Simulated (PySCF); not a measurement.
**C2H7F2Ge2: EPR calculation**

System: C2H7F2Ge2, multiplicity 2.
Method: UKS B3LYP, def2-TZVP-core on Ge, pcH-1 on C F H, non-relativistic, mean-field spin-orbit, GIAO (PySCF 2.14.0).

It belongs to a series of runs on one base structure; here: H removed from Ge.

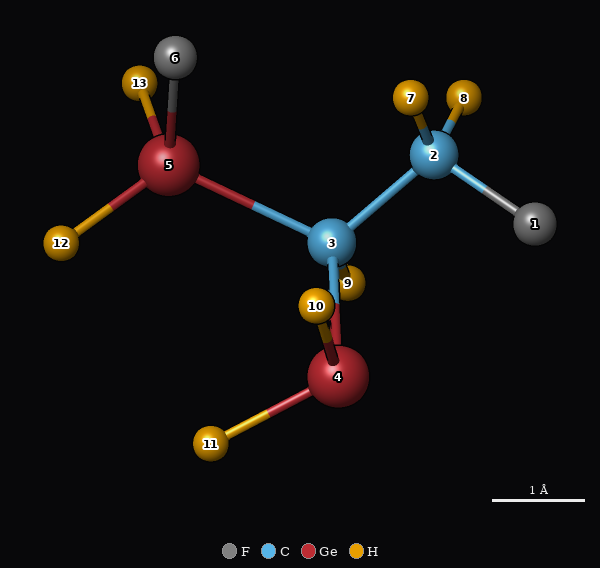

Fig. 1: The structure as given in the input (ball-and-stick view, seen at a tilt; atoms are numbered from 1 in the order of the input). Sticks mark near contacts.

## Key numbers

| quantity | value |
| --- | --- |
| outcome | converged |
| total energy | −4434.234858 hartree |
| ⟨S²⟩ | 0.751 |
| isotropic g | 2.0119 |
| hardware | 1 CPU thread, shared host |
| wall time | 4.5 min |
| peak memory | 1.4 GiB |

## The input
```
{"job": {"kind": "epr", "basis": "pcH-1"}, "charge": 0, "multiplicity": 2}
F      0.828361     2.386046    -0.313506
C     -0.270338     1.545463    -0.191663
C      0.144506     0.173185    -0.659613
Ge     2.019809    -0.116272     0.078430
Ge    -1.035514    -1.258823     0.004312
F     -1.523177    -0.748870     1.605378
H     -0.535380     1.548533     0.869584
H     -1.075474     1.993313    -0.783261
H      0.178970     0.140271    -1.749375
H      1.819158    -0.023375     1.622740
H      2.246421    -1.669888    -0.077714
H     -0.422477    -2.606419     0.267366
H     -2.379254    -1.362677    -0.690405
```

The first line tells a small driver script what to run in PySCF; the rest is the geometry in Å.

Launched with:
```bash
OMP_NUM_THREADS=1 python <driver script> task.json out
```

## What the program printed
```
UKS, coarse grid
  cycle   1  E = -4434.01430339  |g| = 1.94e+00
  cycle   2  E = -4433.67882159  |g| = 1.63e+00
  cycle   3  E = -4434.11220113  |g| = 6.97e-01
  cycle   4  E = -4434.22920573  |g| = 1.69e-01
  cycle   5  E = -4434.23429704  |g| = 4.18e-02
  cycle   6  E = -4434.23473411  |g| = 1.39e-02
  cycle   7  E = -4434.23482355  |g| = 2.79e-03
  cycle   8  E = -4434.23482727  |g| = 1.04e-03
  cycle   9  E = -4434.23482624  |g| = 5.24e-04
UKS, final grid
  cycle   1  E = -4434.23485843  |g| = 4.32e-04
  cycle   2  E = -4434.23485834  |g| = 6.63e-04
  cycle   3  E = -4434.23485848  |g| = 4.48e-05
  cycle   4  E = -4434.23485849  |g| = 3.05e-05
  cycle   5  E = -4434.23485849  |g| = 6.24e-06
E = -4434.23485849 Eh   <S^2> = 0.7514 (exact 0.7500)
g shifts (ppm)      1          2          3
  rmc          -157       -157       -157
  gc              0         -4          1
  oz_so        -204      12359      16919
  total        -360      12198      16763
hyperfine (MHz)  atom isotope    a_iso     a_fc   dipolar eigenvalues
    0   19F      19.35      19.48    -25.73    -24.24     49.96
    1   13C      -2.48      -2.49     -0.54     -0.29      0.83
    2   13C      13.52      13.23     -7.31     -6.99     14.30
    3  73Ge    -286.99    -289.98    -62.53     30.93     31.60
    4  73Ge     -16.71     -16.79     -1.85      0.62      1.23
    5   19F      -1.16      -1.24     -2.88     -1.59      4.47
    6    1H      -0.11      -0.14     -1.69     -1.18      2.88
    7    1H       7.82       7.81     -1.45     -0.83      2.28
    8    1H       1.42       1.38     -4.90     -1.81      6.71
    9    1H      99.33      99.20     -6.66      0.55      6.11
   10    1H     128.02     127.87     -6.43      0.43      6.00
   11    1H       3.13       3.14     -1.77     -0.67      2.44
   12    1H      39.80      39.81     -0.67     -0.40      1.07
```

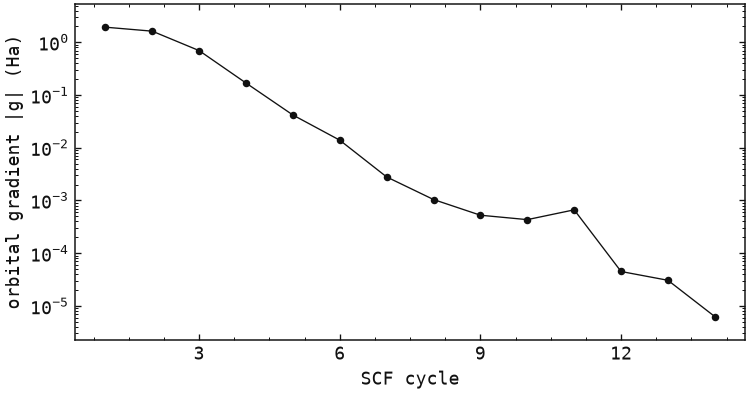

Fig. 2: Convergence of the self-consistent field: orbital gradient |g| against the SCF cycle. All cycles printed in the log are drawn one after another.

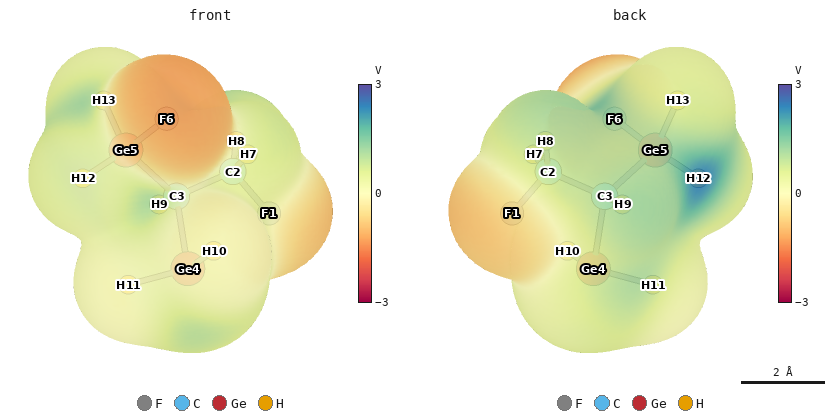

Fig. 3: The molecular electrostatic potential painted on the density surface at 0.002 e/bohr³, seen at a tilt and from behind; red is negative and blue positive.

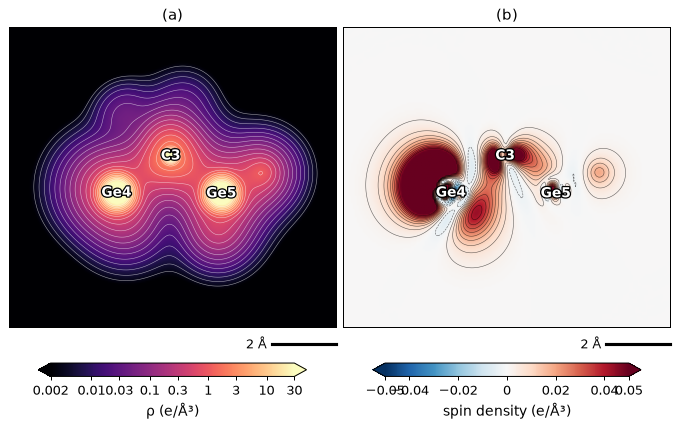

Fig. 4: (a) total electron density; (b) spin density on the plane of atoms Ge4, C3 and Ge5. The section cuts through C and Ge sites. C–Ge (1.97 Å): ρ is about 0.86 e/Å³ halfway. The unpaired spin (1 electron) lies mostly on Ge4 (about 0.7), in electrons by Hirshfeld's partition.

Hardware used: one thread of Intel Xeon at 2.6 GHz. The machine was shared with other jobs.
